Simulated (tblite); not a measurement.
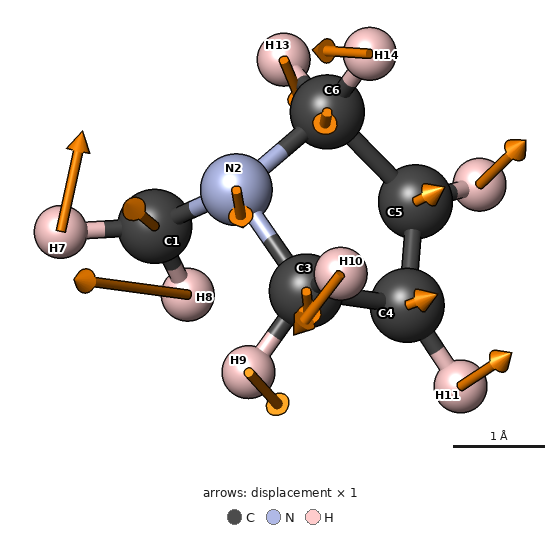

This is a relaxation of C5H8N (multiplicity 2). The starting structure is drawn; orange arrows show the displacements, at their true length. The two geometries are superimposed by the best rigid fit.

Style: ball-and-stick. Shown at a tilt.

These are results of GFN2-xTB geometry optimisation, gas phase in tblite 0.8.0, not measurements. 

Q: What did the optimiser do to the structure, and how much energy did it gain?

A: The energy falls by 96.4 kJ/mol in 128 geometry steps. The atom that moves furthest after the best rigid fit is an H atom (2.25 Å). Largest moves by element: H 2.25 Å, C 0.94 Å, N 0.75 Å. Near-neighbour distances that change, for instance: C–N 1.441 → 1.382 Å, C–N 1.471 → 1.447 Å, C–C 1.511 → 1.497 Å, C–H 1.089 → 1.101 Å. Among the angles between lasting bonds that change: C–N–C 108.2° → 120.9°, C–N–C 112.8° → 120.9°, C–N–C 103.7° → 111.1°.

Timing: the GFN2-xTB geometry optimisation behind this (14 atoms in its input) took 0.44 s (wall time) on one thread of Arm Neoverse V2, with a peak memory of 0.18 GiB. The host was shared with other jobs, which can slow a run.
